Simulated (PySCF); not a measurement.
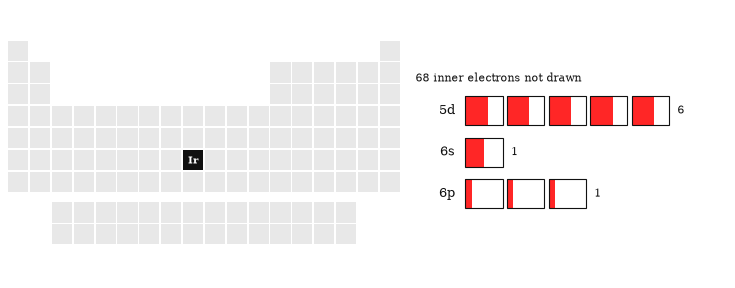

Figure 1. Left, the place of iridium in the periodic table; right, the outer shells of the nominal configuration: a box for each of the 2l + 1 orbitals, shaded by the share of the shell that is filled, with the electron count at the right.

Atomic calculation, with input and output: Ir⁺

- system: Ir⁺, configuration 1s2 2s2 2p6 3s2 3p6 3d10 4s2 4p6 4d10 4f14 5s2 5p6 5d6 6s1 6p1, multiplicity 7.
- method: unrestricted PBE0, aug-cc-pVDZ-PP with ECP60, scalar-relativistic core potential (PySCF)

## Input
```python
from pyscf import gto, scf, dft, mp, cc
mol = gto.M(atom="Ir 0 0 0", charge=1, spin=6, symmetry="D2h",
            basis="aug-cc-pVDZ-PP",
            ecp="aug-cc-pVDZ-PP")
mf = dft.UKS(mol, xc="PBE0")
mf.irrep_nelec = {'Ag': (4, 1), 'B1g': (1, 1), 'B2g': (1, 0), 'B3g': (1, 0), 'B1u': (2, 1), 'B2u': (1, 1), 'B3u': (1, 1)}
mf.kernel()
```

The script is an equivalent of what the driver set up; the driver started from orbitals of its own, so the log can be shorter than this script's would be, and it computed the properties (radii, ⟨L²⟩, response) afterwards. It held the occupations shell by shell, which the script's counts by irreducible representation don't always enforce.

## Output (extracts)
```
damping factor = 0
level_shift factor = 0
DIIS = <class 'pyscf.scf.diis.CDIIS'>
diis_start_cycle = 1
diis_space = 10
diis_damp = 0
SCF conv_tol = 1e-09
SCF conv_tol_grad = None
number electrons alpha = 11  beta = 5
XC functionals = PBE0
    C. Adamo and V. Barone.,  J. Chem. Phys. 110, 6158 (1999)
    M. Ernzerhof and G. E. Scuseria.,  J. Chem. Phys. 110, 5029 (1999)
cycle= 1 E= -103.830547570959  delta_E= -0.00434  |g|= 0.00782  |ddm|= 0.154
cycle= 2 E= -103.83058194889  delta_E= -3.44e-05  |g|= 0.00202  |ddm|= 0.0132
cycle= 3 E= -103.830583314758  delta_E= -1.37e-06  |g|= 0.000949  |ddm|= 0.00489
cycle= 4 E= -103.830583658159  delta_E= -3.43e-07  |g|= 3.66e-05  |ddm|= 0.000969
cycle= 5 E= -103.830583658874  delta_E= -7.15e-10  |g|= 2.62e-06  |ddm|= 8.3e-05
converged SCF energy = -103.830583658874  <S^2> = 12.000782  2S+1 = 7.0002235
```

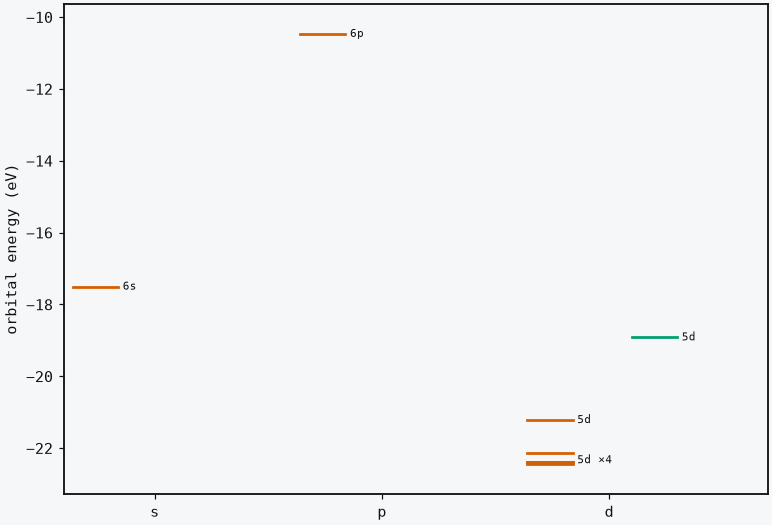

Figure 2. Orbital energies of the mean field, from the top down to −22.5 eV, by angular momentum, α spin at the left of each column and β at the right; ×n counts the orbitals under one label. Empty levels that the record names by l alone aren't drawn. The highest filled orbital is 6p α at −10.5 eV, the lowest empty one d β at −14.8 eV.

## Key numbers

- outcome: converged
- total energy (valence electrons, under a core potential): −103.830584 hartree
- ⟨S²⟩: 12.001
- ⟨L²⟩: 8.01
- SCF iterations: 5
- hardware: 1 CPU thread, shared host
- CPU time: 1.2 s (integrals apart)

## Notes

This is not the ground configuration of the species. ⟨L²⟩ departs from that of the intended term, so the determinant mixes terms.
